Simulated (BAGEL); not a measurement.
# One shape, several levels: doublet GaH5OSi+

Aim: a comparison of 3 runs (UHF/3-21G, ROHF/6-31G*, UHF/6-31G*) of doublet GaH5OSi+. 

The calculation is run with BAGEL 1.2.2.

### Step 1. The system as given

GaH5OSi+: 8 atoms, total charge +1, spin state doublet. SMILES of the parent species: `O[SiH2][GaH2]`. Geometry: a GFN2-xTB relaxation, a rough one for these elements and not checked as a minimum. That shape belongs to the parent species and isn't relaxed for this state.

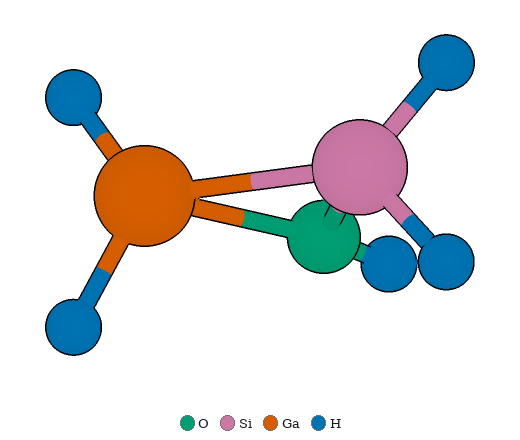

Viewed from a chosen angle; oxygen teal, silicon pink, gallium orange, hydrogen blue.

### Step 2. The energy at UHF/3-21G (density fitting with qzvpp-jkfit) (run 1)

Contents of input.json:

```json
{ "bagel": [

{
  "title": "molecule",
  "basis": "3-21g",
  "df_basis": "qzvpp-jkfit",
  "angstrom": "true",
  "geometry": [
    { "atom": "O", "xyz": [      -0.763090,      -0.220870,      -0.565070 ] },
    { "atom": "Si", "xyz": [       0.085020,       1.173310,       0.103530 ] },
    { "atom": "Ga", "xyz": [       0.854370,      -1.020670,       0.587990 ] },
    { "atom": "H", "xyz": [      -1.538490,      -0.126980,      -1.127070 ] },
    { "atom": "H", "xyz": [       0.363540,       1.986560,      -1.099410 ] },
    { "atom": "H", "xyz": [      -1.003650,       1.920960,       0.769230 ] },
    { "atom": "H", "xyz": [       1.786010,      -1.818810,      -0.412590 ] },
    { "atom": "H", "xyz": [       0.216300,      -1.893500,       1.743390 ] }
  ]
},

{ "title": "uhf", "charge": 1, "nopen": 1 },

{ "title": "print", "file": "orbitals.molden", "orbitals": "true" }

]}
```

On the command line:

```bash
$ BAGEL_NUM_THREADS=1 BAGEL input.json > input.out
```

The log of the run:

```text
* using 1 threads per process

  ===============================================================
  ===============================================================

  *** Geometry ***

  { "atom" : "O", "xyz" : [     -1.442031,     -0.417384,     -1.067828 ] },
  { "atom" : "Si", "xyz" : [      0.160665,      2.217235,      0.195643 ] },
  { "atom" : "Ga", "xyz" : [      1.614525,     -1.928787,      1.111140 ] },
  { "atom" : "H", "xyz" : [     -2.907325,     -0.239957,     -2.129854 ] },
  { "atom" : "H", "xyz" : [      0.686991,      3.754054,     -2.077584 ] },
  { "atom" : "H", "xyz" : [     -1.896624,      3.630088,      1.453634 ] },
  { "atom" : "H", "xyz" : [      3.375070,     -3.437053,     -0.779682 ] },
  { "atom" : "H", "xyz" : [      0.408748,     -3.578196,      3.294530 ] },

  Number of auxiliary basis functions:      561

  Since a DF basis is specified, we compute 2- and 3-index integrals:
    o Being stored without compression. Storage requirement is 0.013 GB

  Number of basis functions:       54
  Number of electrons      :       58

    * METHOD: MOLECULE                             0.18

  *** Open-shell HF ***

  === Nuclear Repulsion ===
   256.5241547276

      * DIIS with orbital gradients will be used.

  === UHF iteration (3-21g) ===
      0      -2278.11335183          0.04206981           0.09
      1      -2278.20990555          0.02675635           0.08
      2      -2278.23232127          0.01733536           0.08
      3      -2278.24581668          0.00108471           0.08
      4      -2278.24616206          0.00033815           0.08
      5      -2278.24621311          0.00011981           0.08
      6      -2278.24622609          0.00004458           0.08
      7      -2278.24622927          0.00002280           0.08
      8      -2278.24623064          0.00000796           0.08
      9      -2278.24623075          0.00000429           0.08
     10      -2278.24623077          0.00000172           0.08
     11      -2278.24623078          0.00000040           0.08
     12      -2278.24623078          0.00000016           0.08
     13      -2278.24623078          0.00000011           0.08
     14      -2278.24623078          0.00000009           0.08
     15      -2278.24623078          0.00000006           0.08
     16      -2278.24623078          0.00000005           0.08
     17      -2278.24623078          0.00000003           0.08
     18      -2278.24623078          0.00000002           0.08
     19      -2278.24623078          0.00000001           0.10
     20      -2278.24623078          0.00000001           0.10
    * SCF iteration converged.

    * S^2 (UHF) is 0.7553

    * Permanent dipole moment:
           (    0.100443,    -1.532466,     0.017492) a.u.

    * METHOD: UHF                                  1.89

    * METHOD: PRINT                                0.00

  ===============================================================
```

Wall time 2.4 s (1 thread of Intel Xeon 6975P-C (Granite Rapids), shared host); peak memory 0.1 GiB.

### Step 3. A single-point energy at ROHF/6-31G(d) (density fitting with qzvpp-jkfit, spherical functions) (run 2)

Contents of calc.json:

```json
{ "bagel" : [

{
  "title" : "molecule",
  "basis" : "6-31gs.json",
  "df_basis" : "qzvpp-jkfit",
  "angstrom" : true,
  "geometry" : [
    { "atom" : "O", "xyz" : [      -0.763090,      -0.220870,      -0.565070 ] },
    { "atom" : "Si", "xyz" : [       0.085020,       1.173310,       0.103530 ] },
    { "atom" : "Ga", "xyz" : [       0.854370,      -1.020670,       0.587990 ] },
    { "atom" : "H", "xyz" : [      -1.538490,      -0.126980,      -1.127070 ] },
    { "atom" : "H", "xyz" : [       0.363540,       1.986560,      -1.099410 ] },
    { "atom" : "H", "xyz" : [      -1.003650,       1.920960,       0.769230 ] },
    { "atom" : "H", "xyz" : [       1.786010,      -1.818810,      -0.412590 ] },
    { "atom" : "H", "xyz" : [       0.216300,      -1.893500,       1.743390 ] }
  ]
},

{
  "title" : "rohf",
  "charge" : 1,
  "nopen" : 1
},

{
  "title" : "print",
  "file" : "orbitals.molden",
  "orbitals" : true
}

]}
```

The basis set 6-31G* is read from a file made from the Basis Set Exchange's data (not shown).

On the command line:

```bash
$ BAGEL_NUM_THREADS=1 BAGEL calc.json > calc.out
```

The log of the run:

```text
* using 1 threads per process

  ===============================================================
  ===============================================================

  *** Geometry ***

  { "atom" : "O", "xyz" : [     -1.442031,     -0.417384,     -1.067828 ] },
  { "atom" : "Si", "xyz" : [      0.160665,      2.217235,      0.195643 ] },
  { "atom" : "Ga", "xyz" : [      1.614525,     -1.928787,      1.111140 ] },
  { "atom" : "H", "xyz" : [     -2.907325,     -0.239957,     -2.129854 ] },
  { "atom" : "H", "xyz" : [      0.686991,      3.754054,     -2.077584 ] },
  { "atom" : "H", "xyz" : [     -1.896624,      3.630088,      1.453634 ] },
  { "atom" : "H", "xyz" : [      3.375070,     -3.437053,     -0.779682 ] },
  { "atom" : "H", "xyz" : [      0.408748,     -3.578196,      3.294530 ] },

  Number of auxiliary basis functions:      561

  Since a DF basis is specified, we compute 2- and 3-index integrals:
    o Being stored without compression. Storage requirement is 0.025 GB

  Number of basis functions:       74
  Number of electrons      :       58

    * METHOD: MOLECULE                             0.27

  *** Open-shell HF ***

  === Nuclear Repulsion ===
   256.5241547276

      * DIIS with orbital gradients will be used.

  === ROHF iteration (6-31gs.json) ===
      0      -2289.10681477          0.03975076           0.14
      1      -2289.23379068          0.02871208           0.13
      2      -2289.27531668          0.01952114           0.14
      3      -2289.30949497          0.00146724           0.17
      4      -2289.31014177          0.00058662           0.13
      5      -2289.31031422          0.00023191           0.13
      6      -2289.31036204          0.00009015           0.13
      7      -2289.31037895          0.00002398           0.13
      8      -2289.31038233          0.00000545           0.13
      9      -2289.31038405          0.00000323           0.13
     10      -2289.31038414          0.00000102           0.13
     11      -2289.31038417          0.00000027           0.16
     12      -2289.31038419          0.00000014           0.13
     13      -2289.31038420          0.00000006           0.13
     14      -2289.31038420          0.00000002           0.12
     15      -2289.31038420          0.00000001           0.13
    * SCF iteration converged.

    * S^2 (ROHF) is 0.7500

    * Permanent dipole moment:
           (    0.164111,    -1.519159,     0.064894) a.u.

    * METHOD: ROHF                                 2.36

    * METHOD: PRINT                                0.01

  ===============================================================
```

Wall time 3 s (1 thread of Intel Xeon 6975P-C (Granite Rapids), shared host); peak memory 0.13 GiB.

### Step 4. A single-point energy at UHF/6-31G(d) (density fitting with qzvpp-jkfit, spherical functions) (run 3)

Contents of input.json:

```json
{ "bagel" : [

{
  "title" : "molecule",
  "basis" : "6-31gs.json",
  "df_basis" : "qzvpp-jkfit",
  "angstrom" : "true",
  "geometry" : [
    { "atom" : "O", "xyz" : [      -0.763090,      -0.220870,      -0.565070 ] },
    { "atom" : "Si", "xyz" : [       0.085020,       1.173310,       0.103530 ] },
    { "atom" : "Ga", "xyz" : [       0.854370,      -1.020670,       0.587990 ] },
    { "atom" : "H", "xyz" : [      -1.538490,      -0.126980,      -1.127070 ] },
    { "atom" : "H", "xyz" : [       0.363540,       1.986560,      -1.099410 ] },
    { "atom" : "H", "xyz" : [      -1.003650,       1.920960,       0.769230 ] },
    { "atom" : "H", "xyz" : [       1.786010,      -1.818810,      -0.412590 ] },
    { "atom" : "H", "xyz" : [       0.216300,      -1.893500,       1.743390 ] }
  ]
},

{
  "title" : "uhf",
  "charge" : 1,
  "nopen" : 1
},

{
  "title" : "print",
  "file" : "orbitals.molden",
  "orbitals" : "true"
}

]}
```

The basis set 6-31G* is read from a file made from the Basis Set Exchange's data (not shown).

On the command line:

```bash
$ BAGEL_NUM_THREADS=1 BAGEL input.json > input.out
```

The log of the run:

```text
* using 1 threads per process

  ===============================================================
  ===============================================================

  *** Geometry ***

  { "atom" : "O", "xyz" : [     -1.442031,     -0.417384,     -1.067828 ] },
  { "atom" : "Si", "xyz" : [      0.160665,      2.217235,      0.195643 ] },
  { "atom" : "Ga", "xyz" : [      1.614525,     -1.928787,      1.111140 ] },
  { "atom" : "H", "xyz" : [     -2.907325,     -0.239957,     -2.129854 ] },
  { "atom" : "H", "xyz" : [      0.686991,      3.754054,     -2.077584 ] },
  { "atom" : "H", "xyz" : [     -1.896624,      3.630088,      1.453634 ] },
  { "atom" : "H", "xyz" : [      3.375070,     -3.437053,     -0.779682 ] },
  { "atom" : "H", "xyz" : [      0.408748,     -3.578196,      3.294530 ] },

  Number of auxiliary basis functions:      561

  Since a DF basis is specified, we compute 2- and 3-index integrals:
    o Being stored without compression. Storage requirement is 0.025 GB

  Number of basis functions:       74
  Number of electrons      :       58

    * METHOD: MOLECULE                             0.26

  *** Open-shell HF ***

  === Nuclear Repulsion ===
   256.5241547276

      * DIIS with orbital gradients will be used.

  === UHF iteration (6-31gs.json) ===
      0      -2289.10681477          0.03975076           0.14
      1      -2289.23651481          0.02861503           0.13
      2      -2289.27772582          0.01946648           0.13
      3      -2289.31139502          0.00125031           0.15
      4      -2289.31191795          0.00046053           0.13
      5      -2289.31198270          0.00018362           0.13
      6      -2289.31199454          0.00007830           0.13
      7      -2289.31199761          0.00002900           0.13
      8      -2289.31199894          0.00000967           0.13
      9      -2289.31199929          0.00000623           0.13
     10      -2289.31199945          0.00000354           0.13
     11      -2289.31199954          0.00000115           0.13
     12      -2289.31199955          0.00000053           0.14
     13      -2289.31199955          0.00000033           0.13
     14      -2289.31199955          0.00000022           0.13
     15      -2289.31199955          0.00000012           0.13
     16      -2289.31199955          0.00000007           0.12
     17      -2289.31199955          0.00000005           0.12
     18      -2289.31199955          0.00000003           0.13
     19      -2289.31199955          0.00000001           0.13
     20      -2289.31199955          0.00000001           0.13
    * SCF iteration converged.

    * S^2 (UHF) is 0.7566

    * Permanent dipole moment:
           (    0.165051,    -1.500882,     0.066178) a.u.

    * METHOD: UHF                                  2.97

    * METHOD: PRINT                                0.01

  ===============================================================
```

It took 3.6 s on 1 thread of Intel Xeon 6975P-C (Granite Rapids), shared host; peak memory 0.13 GiB.

### Step 5. All runs side by side

| run | level | energy (Eh) | ⟨S²⟩ | wall time |
| --- | --- | --- | --- | --- |
| 1 | UHF/3-21G (density fitting with qzvpp-jkfit) | -2278.246231 | 0.755 | 2.4 s |
| 2 | ROHF/6-31G* (density fitting with qzvpp-jkfit, spherical functions) | -2289.310384 | 0.750 | 3 s |
| 3 | UHF/6-31G* (density fitting with qzvpp-jkfit, spherical functions) | -2289.312000 | 0.757 | 3.6 s |

### Step 6. What came out

| quantity | value |
| --- | --- |
| run 3: total energy | -2289.31200 Eh |
| run 3: ⟨S²⟩ | 0.757 |

All runs together took 9 s, the longest 3.6 s.
